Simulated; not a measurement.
## Electronic structure of C2H4BIn in real space

```xyz
8

B    -0.3907    0.9764   -0.3385
C     0.6519   -0.0634    0.1737
C     1.2958   -1.0243    0.5696
In   -1.2751   -1.6768    0.1098
H    -0.6104    1.8413    0.4745
H    -0.1431    1.3587   -1.4564
H     1.9773   -1.7665    0.9202
H    -1.5057    0.3546   -0.4529
```

Geometry: PBE0-D4/def2-TZVP; core potentials replace the inner electrons of In.

Method: RKS PBE0-D4/def2-TZVPP.

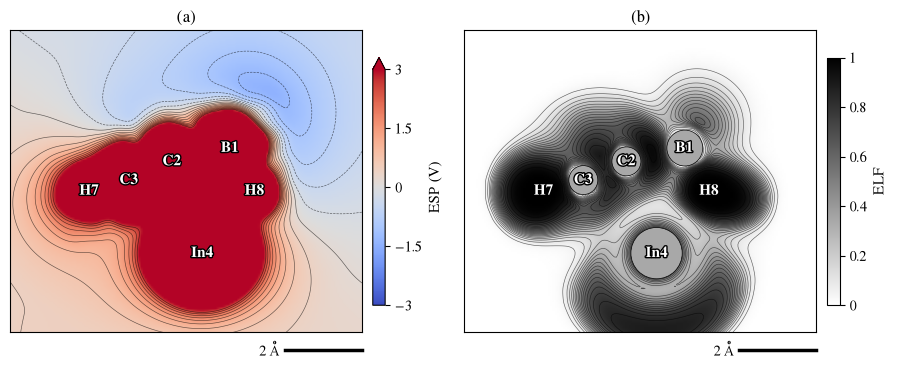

Figure 1. (a) molecular electrostatic potential; (b) ELF on the plane of atoms C3, C2 and In4. Grey discs cover the atomic cores in the ELF map.

**Read the bonding off the picture.**

The section cuts through B, C, In and H sites.
C–C (1.22 Å): the ELF peaks at about 0.85 between the atoms (a short, multiple covalent bond).
C–B (1.56 Å): the ELF peaks at about 0.95 between the atoms, as expected for localised, covalent bonding.
C–In (2.51 Å): the ELF peaks at about 0.60 in the valence shell of C, 0.7 Å from its nucleus, and drops to about 0.10 between the two atoms.
C–H (1.07 Å): the ELF climbs to about 1 towards the hydrogen, as it does in any bond to H: a covalent bond by its length.
In–H (2.12 Å): the ELF climbs to about 1 towards the hydrogen.
In this plane, outside the dense part of the molecule, the potential is most negative (−1.4 V) near H5, which lies off the plane.

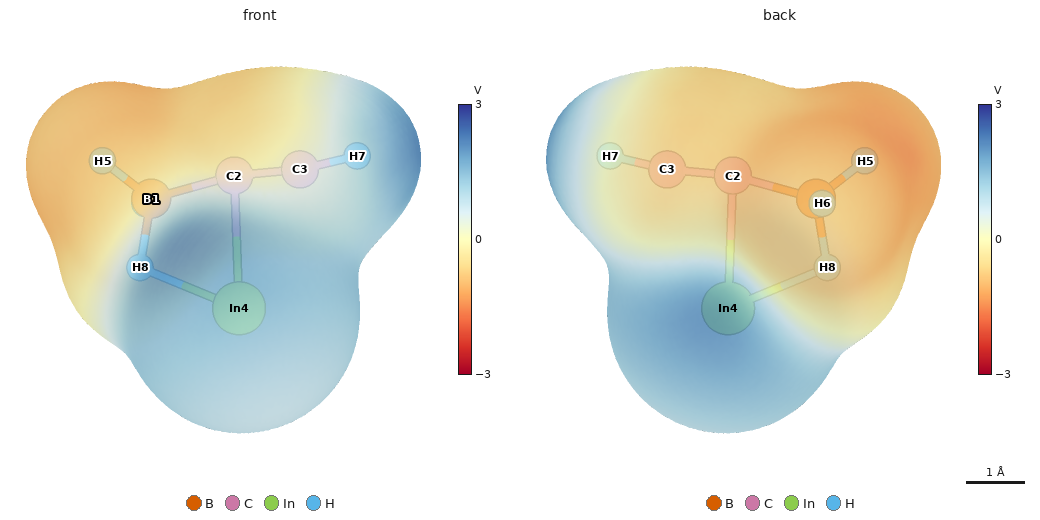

Figure 2. The electrostatic potential painted on the density surface at 0.002 e/bohr³, seen from the front and from behind; red is negative and blue positive.

**Which sites attract a positive test charge, and which a negative one?**

A positive charge is drawn to the negative regions and a negative charge to the positive ones. The most negative region (about −1.4 V, or −32 kcal/mol for a unit charge) lies over H6, the most positive (about +2.1 V, or +48 kcal/mol for a unit charge) over In4 and H7.

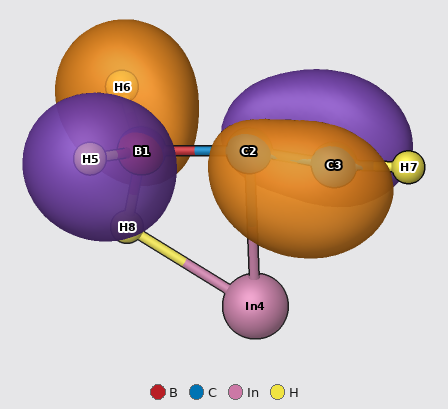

Figure 3. The HOMO−1 at ±0.1 Å⁻³ᐟ² (orange and purple are the two phases), seen at a tilt.

**Where does this orbital lie, and at what energy?**

It lies mainly on C3 (about 30 %), B1 (about 20 %), C2 (about 15 %), H5 (about 15 %) and H6 (about 15 %). Its energy is −7.65 eV.

The PBE0-D4/def2-TZVPP single point behind this (8 atoms in its input) took 4.7 s on 2 threads of Arm Neoverse V1. Command: `dft run in.yaml --threads 2 --pin off --events-out ev --progress --plain --max-ram 4352MiB`. The host was shared, and the program was a development build.
